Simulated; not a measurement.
# Atomic motion in the optical modes of Zr₂CF₂

A single layer of Zr₂CF₂ with a hexagonal cell, 5.1 Å from its lowest to its highest nuclei; a = 3.304 Å in the plane. Drawn are two of the zone-centre modes. The arrows give direction and relative size of each atom's displacement. Modes computed with PBE by linear response on a 6 × 6 × 1 mesh of wavevectors (a plane-wave cutoff of 420 eV and 12 × 12 × 1 k-points).

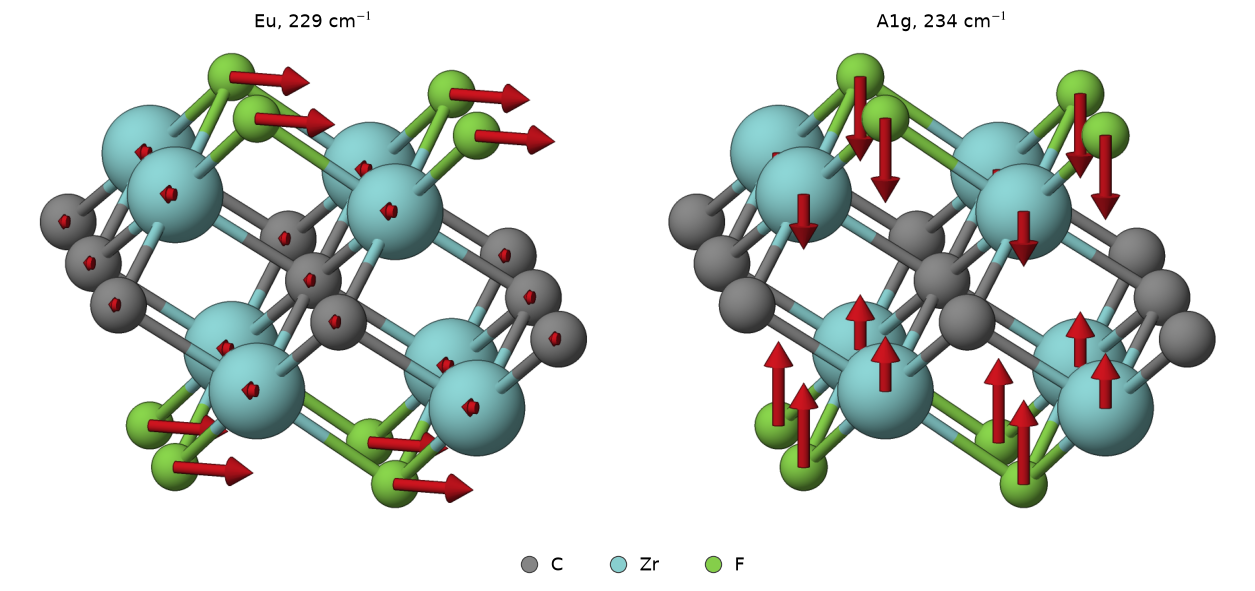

The Eu mode at 229 cm⁻¹ is twofold, so the motion can also point elsewhere; in it F has 84 % of the kinetic energy. The A1g mode at 234 cm⁻¹: only Zr and F atoms move.

Cost of the run (DFPT phonons, PBE, Zr2CF2, 5 atoms, k-mesh 12×12×1, cutoff 420 eV, q-mesh 6×6×1): 17 min of wall time on 8 threads of Intel Xeon 6975P-C (Granite Rapids), shared host.
